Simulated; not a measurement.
# Phonon-limited resistivity of Li2Re in the C11b ordering, part 2 of 5

Each step names its level of theory.

So far. Step 2 (Rough relaxation): The largest force is now 0.0074 eV/Å and the largest stress component 0.15 GPa.

The structure was built from a prototype and need not be the compound's stable phase.

## 3. Relaxation

Level of this step: DFT PBE, scalar-relativistic, plane waves, PAW.

The structure is brought to rest under this functional.

input.yaml reads:

```yaml
crystal:
  lattice:
    - [2.5387061056, 0.0, 1.257e-06]
    - [0.0, 2.5387061056, 1.257e-06]
    - [1.2693495765, 1.2693495765, 7.0210127532]
  atoms:
    - { symbol: Re, position: [0.0, 0.0, 0.0] }
    - { symbol: Li, position: [0.6550622096, 0.6550622096, 0.6898755808] }
    - { symbol: Li, position: [0.3449377904, 0.3449377904, 0.3101244192] }
kpoints:
  mp_grid: { grid: [12, 12, 12] }
hamiltonian:
  xc: pbe
scf:
  occupations: { method: gaussian, width: 0.1 }
output:
  forces: true
  stress: true
  eigenvalues: true
relax:
  adjacent_minimum: "off"
  f_tol: 0.005
  max_steps: 80
  cell: { stress_tol: 0.05 }
```

Started as:

```sh
$ dft run input.yaml --threads 4 --pin off --max-ram 8192MiB --backend cpu --events-out ev --progress --plain --runs-dir out
```

Numbers of over 12 decimals in the logs are rounded to 6 here.

The program printed:

```text
[the first part of the log is left out]
  E_vxc        = -329.519091  (∫ρ·V_xc dr)
  E_paw        = -8701.703436  (= ΣΔE_a)
  E_vpaw       = -169.574873  (= ΣTr[D̂ρ^β])
  E_aug_tail   = -0.000052  (compensation charges beyond the density's cutoff)
  E_ewald      = -1178.930863
  E_smearing   = -0.007030  (= −TS)
  E_closure    = -0.000000  (closes the sum)
  Σ components = -11276.761579   (vs F -11276.761579, Δ=0.00e0)
--- Forces (eV/Å), atoms counted from 1 ---
  atom   1  Re     0.00000000     0.00000000     0.00000000
[...]
P = ⅓ Tr σ = -0.0029 GPa (-0.029 kbar)
--- Band table (eV; the first three rows and the last of 163) ---
[...]
--- Relaxed structure (4 steps of the walk, 4 accepted, 1 SCFs on fresh bases) ---
[...]
cell:  # Å, volume = 45.7548 Å³
    - [2.550610, -3.126471525821457e-13, 1.2628862694419808e-6]
    - [-3.1264715258210477e-13, 2.550610, 1.2628862694418982e-6]
    - [1.275301, 1.275301, 7.033135]
  atoms:
    - { symbol: Re, position: [0, 0, 0] }
    - { symbol: Li, position: [0.654792, 0.654792, 0.690415] }
    - { symbol: Li, position: [0.345208, 0.345208, 0.309585] }
```

It took 6.8 s on 4 threads of Arm Neoverse V2, shared host; peak memory 0.42 GiB; 26 s of CPU time.

Relaxation path:

```csv
step,energy less that of the first step (eV),largest force component (eV/Å),pressure (GPa),volume (Å³)
1,0.0000,0.0137,1.20,45.25
2,-0.0006,0.0265,-0.93,46.12
3,-0.0019,0.0100,-0.01,45.81
4,-0.0020,0.0005,0.00,45.75
5,-0.0022,0.0005,0.00,45.75
```

The log counts 1 steps on a newly chosen plane-wave basis, not all of them marked here; energy and pressure can jump at such steps.

```csv
"conventional cell, symmetrised",before,after,change
a (Å),2.539,2.551,+0.5 %
b (Å),2.539,2.551,+0.5 %
c (Å),14.042,14.066,+0.2 %
volume (Å³/atom),15.08,15.25,+1.1 %
```

The relaxed structure:

```cif
data_structure
_symmetry_space_group_name_H-M 'P 1'
_symmetry_Int_Tables_number 1
_cell_length_a 2.5506
_cell_length_b 2.5506
_cell_length_c 7.2607
_cell_angle_alpha 79.884
_cell_angle_beta 79.884
_cell_angle_gamma 90.000
_cell_volume 45.75
loop_
_atom_site_label
_atom_site_type_symbol
_atom_site_fract_x
_atom_site_fract_y
_atom_site_fract_z
_atom_site_occupancy
Re1 Re 0.00000 0.00000 0.00000 1
Li2 Li 0.65479 0.65479 0.69042 1
Li3 Li 0.34521 0.34521 0.30958 1
```

Numbers from this step:

```yaml
pressure: -0.002915 GPa
volume_per_atom: 15.25 Å³
```

The largest force is now 4.5e-4 eV/Å and the largest stress component 0.0066 GPa.

## 4. Tight relaxation

Residual forces and stress shift phonon frequencies, so the cell is relaxed again, with tight thresholds and the mesh and smearing of this input.

input.yaml reads:

```yaml
crystal:
  lattice:
    - [2.55060986, 0.0, 1.2629e-06]
    - [0.0, 2.55060986, 1.2629e-06]
    - [1.2753014477, 1.2753014477, 7.033134647]
  atoms:
    - { symbol: Re, position: [0.0, 0.0, 0.0] }
    - { symbol: Li, position: [0.6547923332, 0.6547923332, 0.6904153337] }
    - { symbol: Li, position: [0.3452076668, 0.3452076668, 0.3095846663] }
kpoints:
  mp_grid: { grid: [12, 12, 12] }
hamiltonian:
  xc: pbe
scf:
  occupations: { method: methfessel_paxton, width: 0.2 }
output:
  forces: true
  stress: true
  eigenvalues: true
  write_density: true
  write_potential: true
  elf: true
  volumetric_format: npy
relax:
  adjacent_minimum: "off"
  f_tol: 0.001
  max_steps: 60
  cell: { stress_tol: 0.01 }
```

The program printed:

```text
[the first part of the log is left out]
  E_vxc        = -329.521838  (∫ρ·V_xc dr)
  E_paw        = -8701.702294  (= ΣΔE_a)
  E_vpaw       = -169.572154  (= ΣTr[D̂ρ^β])
  E_aug_tail   = -0.000052  (compensation charges beyond the density's cutoff)
  E_ewald      = -1178.241251
  E_smearing   = 0.000062  (= −TS)
  E_closure    = 0.000000  (closes the sum)
  Σ components = -11276.758389   (vs F -11276.758389, Δ=0.00e0)
--- Forces (eV/Å), atoms counted from 1 ---
  atom   1  Re     0.00000000    -0.00000000     0.00000000
  atom   2  Li     0.00000000     0.00000000    -0.00038352
  atom   3  Li    -0.00000000    -0.00000000     0.00038352
  max |Σ_I F_I| component: 4.34e-19 eV/Å
--- Stress (GPa, compression-positive) ---
        0.001105      -0.000000       0.000000
       -0.000000       0.001105       0.000000
        0.000000       0.000000      -0.005274
  P = ⅓ Tr σ = -0.0010 GPa (-0.010 kbar)
--- Band table (eV; the first three rows and the last of 163) ---
[...]
--- Relaxed structure (3 steps of the walk, 3 accepted, 1 SCFs on fresh bases) ---
[...]
cell:  # Å, volume = 45.7685 Å³
    - [2.550551, -3.1264119775111796e-13, 1.2628596330614065e-6]
    - [-3.126411977511115e-13, 2.550551, 1.2628596330613934e-6]
    - [1.275272, 1.275272, 7.035566]
  atoms:
    - { symbol: Re, position: [0, 0, 0] }
    - { symbol: Li, position: [0.654767, 0.654767, 0.690467] }
    - { symbol: Li, position: [0.345233, 0.345233, 0.309533] }
```

Wall time 5.4 s (4 threads); peak memory 0.42 GiB.

Little changed from the start: no atom moved by 0.005 Å and no cell edge by 0.1 %.

This step gave:

* pressure: -0.001021 GPa
* volume per atom: 15.26 Å³

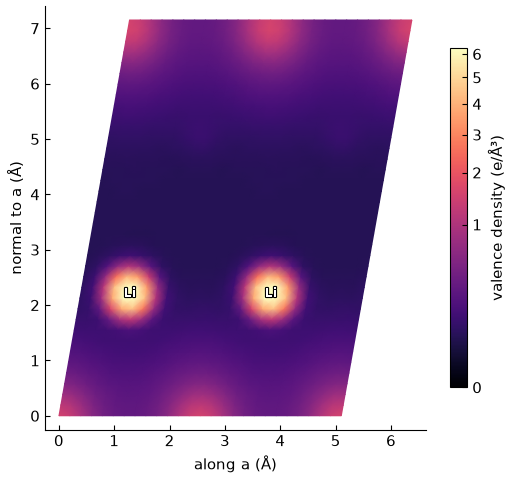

Valence density in the ac plane of the cell as run, not the conventional one, at fractional y = 0.345, with atoms of Li within 0.2 Å of it. It is the smooth field of the valence electrons, not physical close to the nuclei. The colour scale is stretched toward low values.

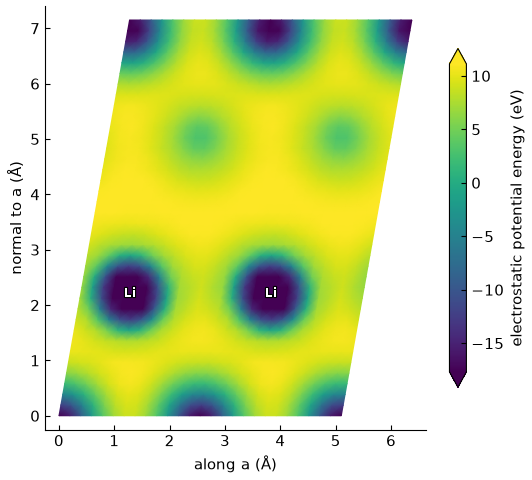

Electrostatic potential energy in the ac plane of the cell as run, not the conventional one, at fractional y = 0.345, with atoms of Li within 0.2 Å of it. With pseudopotentials it is smooth inside the atoms' cores, unlike the true potential.

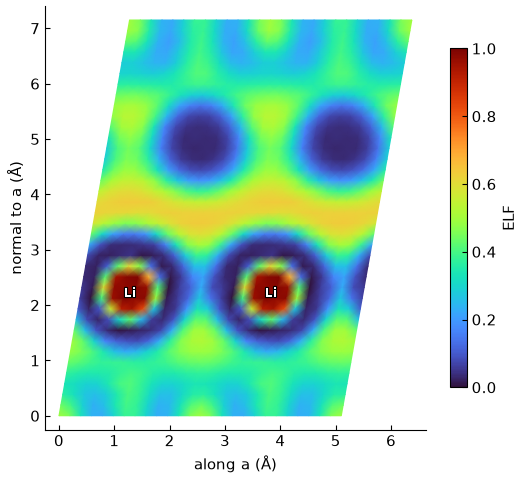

ELF in the ac plane of the cell as run, not the conventional one, at fractional y = 0.345, with atoms of Li within 0.2 Å of it. It is the smooth field of the valence electrons, not physical close to the nuclei.

The largest force is now 3.8e-4 eV/Å and the largest stress component 0.0053 GPa, small enough for phonons.

## 5. Lattice stability: q 2×2×2, k 6×6×6

Before any scattering is computed, the phonons show whether the structure is a minimum.

input.yaml reads:

```yaml
crystal:
  lattice:
    - [2.5505506501, 0.0, 1.2629e-06]
    - [0.0, 2.5505506501, 1.2629e-06]
    - [1.2752718415, 1.2752718415, 7.0355655402]
  atoms:
    - { symbol: Re, position: [0.0, 0.0, 0.0] }
    - { symbol: Li, position: [0.6547665215, 0.6547665215, 0.690466957] }
    - { symbol: Li, position: [0.3452334785, 0.3452334785, 0.309533043] }
kpoints:
  mp_grid: { grid: [6, 6, 6] }
hamiltonian:
  xc: pbe
scf:
  occupations: { method: methfessel_paxton, width: 0.2 }
output:
  eigenvalues: true
phonons:
  method: dfpt
  qmesh: [2, 2, 2]
  temperatures: { t_max: 1000, t_step: 50 }
  qpath:
    path:
      - [[0.0, 0.0, 0.0], [0.5, 0.5, 0.5], [0.5, 0.5, 0.75], [0.5, 0.0, 0.5], [0.0, 0.0, 0.0], [0.0, 0.0, 0.5], [0.48357218, 0.0, 0.74178609]]
      - [[0.51642782, 0.0, 0.25821391], [0.0, 0.0, 0.0]]
      - [[0.5, 0.5, 0.5], [0.51642782, 0.48357218, 0.5]]
      - [[0.48357218, 0.48357218, 0.98357218], [0.0, 0.0, 0.5]]
    npoints: 10
```

The program printed:

```text
Warning: crystal.symmetry: narrowed to the stabiliser of the run's FFT grids — unitary ops 16 → 4. A phonons.method: dfpt run fills in the rows of the dynamical matrix that it does not solve by its symmetry operations, which is exact only for operations that map its FFT grids onto themselves: filled in by any other, the frequencies could depend on the order in which like atoms are typed, or, by more than the grids' own error, on where the crystal sits among the grids' points. Excluded: 12 operations. The run can therefore solve more perturbations, solve them on more k-points, or both, and cost more. [rest of the remark cut]
[...]
Crystal: 3 atoms, lattice volume = 45.769 Å³
Basis set: ecut = 420 eV, 891 PW (Γ), exchange–correlation on 36×36×100 points (8 copies of the dense FFT grid, shifted against one another)
Bands: 15, of which v1, the nominal top of the filled ones, is band 11 counted from 1 (10 counted from 0)
Symmetry: 16 space group operations
k-points: 68 of 216 (irreducible under 4 space group operations)
[...]
SCF iter   1: F=—  HF=-11276.800378 eV  |F-HF|=—  |Δ(HF+E_count)|=         —  Δρ=1.15e-2  dr2=3.04e-1  ethr=1.77e-3  ⟨swp⟩=4.7  Hψ=4610  notcnv=0
[...]
SCF iter   9: F=-11276.749822 eV  HF=-11276.749822 eV  |F-HF|=1.82e-12  |Δ(HF+E_count)|=  4.55e-11  S|Δr|=    0.00e0  Δρ=5.66e-8  dr2=6.33e-13  ethr=1.00e-12  ⟨swp⟩=5.6  Hψ=3961  notcnv=0
SCF 1 converged in 9 iterations: F = -11276.749822 eV  dr2 = 6.33e-13
[...]
phonons: the bands overlap, so this run is a metal and interpolates without the dipole-dipole term. If the crystal is really an insulator or semiconductor, its LO-TO splitting is missing
NSCF: frozen V_eff on 30 k-points
[...]
DFPT response loops at q = (0, 0, 0) (fractional): preconditioner auto → Kerker (q_TF=auto, 2.396 Å⁻¹) (partly filled bands, converged f_vac=0.000); β = 1.00, the filter's whole step (`scf.mixing.beta` (0.50) is not read by the response loops under this deck's `scf.mixing.preconditioner`; to damp them name `kerker` or `kerker_dos`, under which they read `scf.mixing.beta`, and type it under 1.00, their step now; both keys bind the ground state too); Broyden in place of MSR1
[...]
SCF converged after 9 iterations
Stability not checked: this state was not tested for a lower state beside it, because cold or Methfessel-Paxton smearing, or corrected tetrahedra, fill the levels in a way that the test cannot read (fill_not_monotonic; see scf.lower_state_search)
Free energy (F): -11276.749822 eV
[...]
Internal energy: -11276.747710 eV  (E = F + TS)
E sigma→0 (E₀):  -11276.749294 eV
Entropy (-TS):   -0.002112 eV (-0.704 meV/atom)
Fermi energy:    8.693140 eV
[...]
--- Band table (eV; the first three rows and the last of 68) ---
  k-point 0: bands = [... 7 lower, 3.6573, 5.1758, 7.1820, 7.4997, 10.6977, 10.6977, 12.5965, 14.8845]
  k-point 1: bands = [... 7 lower, 3.6573, 5.2358, 6.7020, 7.9921, 10.6979, 10.6979, 12.5965, 14.6532]
  k-point 2: bands = [... 7 lower, 3.6573, 5.4149, 6.1738, 8.4991, 10.6983, 10.6983, 12.5965, 14.2246]
  k-point 67: bands = [... 7 lower, 6.1728, 6.1865, 9.4565, 12.6641, 13.4453, 14.4143, 15.2828, 16.0984]
--- Phonons (Γ-DFPT): 4 representative perturbations + reference (Σ response iterations 12) ---
  ASR residual: 3.258e-5 → 0.000e0 eV/Å²; symmetrization residual: 6.600e-7 eV/Å²
  The last average, over the group as it would stand without the narrowing to the FFT grids, took up to 5.235e-7 eV/Å² of the zone centre's force constants
  ASR residual per site (eV/Å²): 3.26e-5 1.17e-5 1.17e-5
  Γ frequencies (cm⁻¹): 0.00 0.00 0.00 210.67 210.67 217.28 217.28 353.99 389.30
--- Phonons (arbitrary-q DFPT): 6 irreducible q on the 2×2×2 mesh ---
  q = [0.0000, 0.0000, 0.0000] (star 1, of the zone-centre solve; hermiticity 2.22e-7, symmetrization 2.30e-13, taken by the last average 8.80e-8): -0.00 -0.00 0.00 210.67 210.67 217.28 217.28 353.99 389.30
  q = [0.0000, 0.0000, -0.5000] (star 1, 4 solved perturbations in 360 linear systems a pass and spin channel, the states on 112 of 216 k-point pairs; hermiticity 1.52e-7, symmetrization 3.89e-13, taken by the last average 1.72e-7): 20.67 20.67 50.15 200.21 200.21 225.00 225.00 340.99 383.10
  q = [0.0000, -0.5000, 0.0000] (star 2, 6 solved perturbations on 112 of 216 k-point pairs; hermiticity 1.05e-7, symmetrization 5.28e-15, taken by the last average 3.06e-8): 43.41 84.98 153.58 154.18 163.67 346.15 356.17 426.19 467.77
[...]
sum rule: each row above includes the acoustic sum rule's correction from the zone centre's row sums; it moved no ω² by more than (0.68 cm⁻¹)²
  mesh force constants: q→R imaginary residual 6.50e-18; ASR residual 3.258e-5 → 0.000e0 eV/Å²; symmetrization residual 4.441e-15 eV/Å²
  interpolated dispersion: 94 rows × 9 modes
  density of states and harmonic sums: on the 24×24×10 q-mesh, interpolated from the force constants of a 2×2×2 supercell (no non-analytic term)
  largest difference from the sums on the solved wave vectors: F 1.90e-2 eV, S 5.13e-5 and C_V 3.22e-5 eV/K
  zero-point energy: 0.143511 eV/cell   skipped modes (ω ≤ 0): 3   left out of the sums: 5.79e-5 of the cell's modes: C_V's classical limit lies that fraction below 3 k_B per atom; for a crystal, a wire or a layer, F and S can be off by more, and a phonons.interpolated_qmesh denser along its periods is the remedy for the sampling
```

Wall time 37 s (4 threads); peak memory 0.52 GiB.

The column dr2 measures how far the density is from self-consistency, as an energy; F and HF (Harris–Foulkes) agree once it is small.

Numbers from this step:

| Item | Value |
| --- | --- |
| zero point energy | 0.1435 eV/cell |
| share of imaginary modes in the plain interpolation between solved wavevectors | 0 |
| highest frequency, solved or plainly interpolated | 467.8 cm⁻¹ |
| Debye temperature (second moment) | 537 K |

Solved on the 2×2×2 mesh alone; all other wavevectors are interpolated. Phonon branches along the path, in cm⁻¹:

```csv
point,branch 1,branch 2,branch 3,branch 4,branch 5,branch 6,branch 7,branch 8,branch 9
Γ,0,0,0,211,211,217,217,354,389
X,113,144,153,326,328,445,449,460,462
P,135,135,144,326,328,447,447,461,461
N,43,85,154,154,164,346,356,426,468
Γ,0,0,0,211,211,217,217,354,389
M,21,21,50,200,200,225,225,341,383
S,43,85,153,155,163,346,356,425,468
jump to S0,43,85,153,155,163,346,356,425,468
Γ,0,0,0,211,211,217,217,354,389
jump to X,113,144,153,326,328,445,449,460,462
R,113,144,153,326,329,445,448,460,461
jump to G,113,144,153,326,329,445,448,460,461
M,21,21,50,200,200,225,225,341,383
```

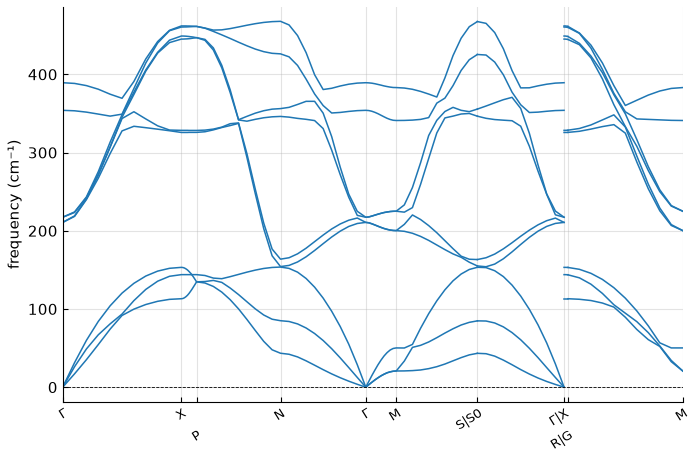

Phonon branches along the path.

Lowest modes at the softest wavevector of the mesh. Modes at q = (0.000, 0.000, 0.500), with each element's share of the kinetic energy:

```csv
mode,frequency (cm⁻¹),Re %,Li %
1,20.7,95,5
2,20.7,95,5
3,50.2,96,4
4,200.2,0,100
5,200.2,0,100
6,225.0,5,95
```

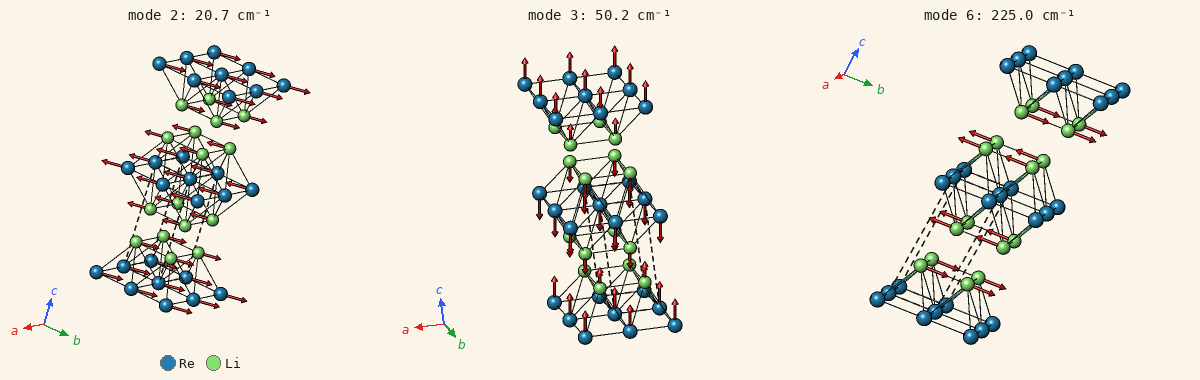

Displacement patterns of modes 2, 3 and 6 at q = (0.000, 0.000, 0.500); arrows are exaggerated. 2×2×2 cells are drawn. The axes are those of the cell as run, not the conventional ones. Some periodic images of atoms are drawn too.

Among the solved wavevectors the lowest mode, translations apart, is 20.7 cm⁻¹, so these are real on this k mesh.

(Part 2 of 5 ends here.)

[Logs are printed without paths, hosts, clocks, repeated set-up lines and the standing remarks that a program may print on its own settings, such as how far it seeks lower states.]

[Hosts, paths, dates, database ids (printed as entryN), source tags and the programs' standing remarks are cut or masked in the printed files.]
